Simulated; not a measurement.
# Infrared and Raman lines of AgBr

AgBr in the hexagonal space group P6₃/mmc, with a = 4.267 Å and c = 6.363 Å. Zone-centre modes computed with PBE by linear response (a plane-wave cutoff of 420 eV and 6 × 6 × 4 k-points), at the computed lattice constants. Each line is drawn with a width of 4 cm⁻¹, chosen for the plot; the lines are those of transverse modes, and the longitudinal ones of polar modes lie higher.

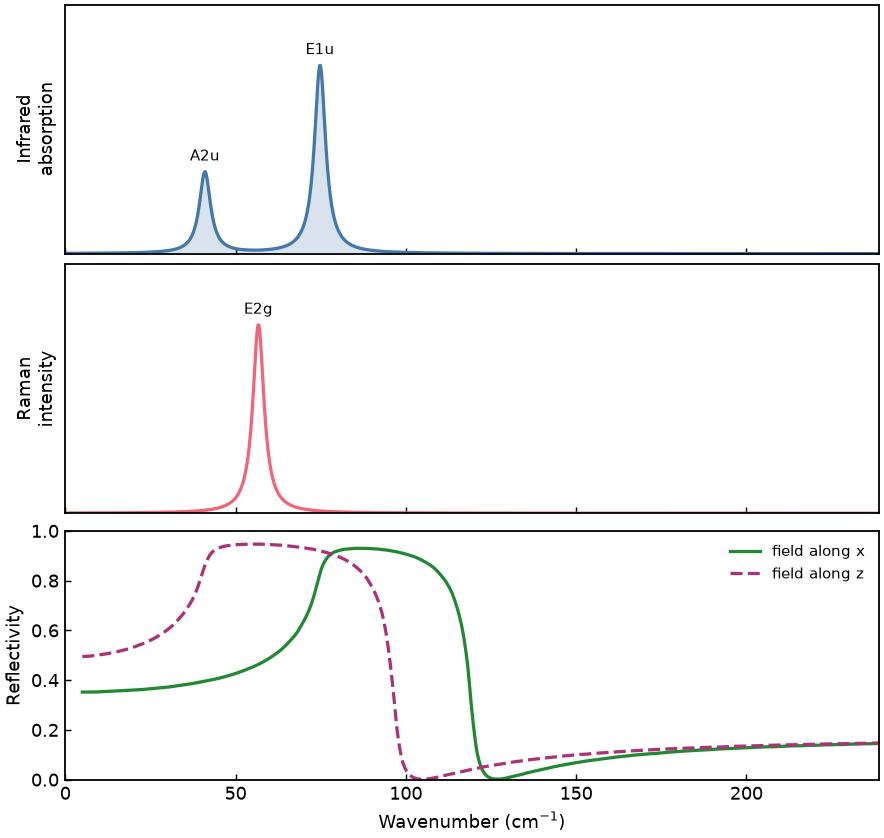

Of the 12 modes at the zone centre three are acoustic. The other 9 lie at six frequencies. In the infrared spectrum the E1u mode at 74.8 cm⁻¹ stands out. Only the E2g mode at 56.7 cm⁻¹ shows in the Raman spectrum. No mode appears in both spectra, as must be in a crystal with inversion symmetry. The modes at 43, 80 and 118 cm⁻¹ have next to no strength in either spectrum. With the field along x more than 80 % of the light is reflected from about 75 to 110 cm⁻¹: the reststrahlen band. The reflectivity treats each mode as an oscillator whose damping is assumed to be 2 % of its frequency.

The structure was drawn up for calculations; no measured crystal of this kind stands behind it.

Cost of the run (DFPT phonons and Raman tensors, PBE, AgBr, 4 atoms, k-mesh 6×6×4, cutoff 420 eV): 4.6 min of wall time on 4 threads of Arm Neoverse V2, shared host.
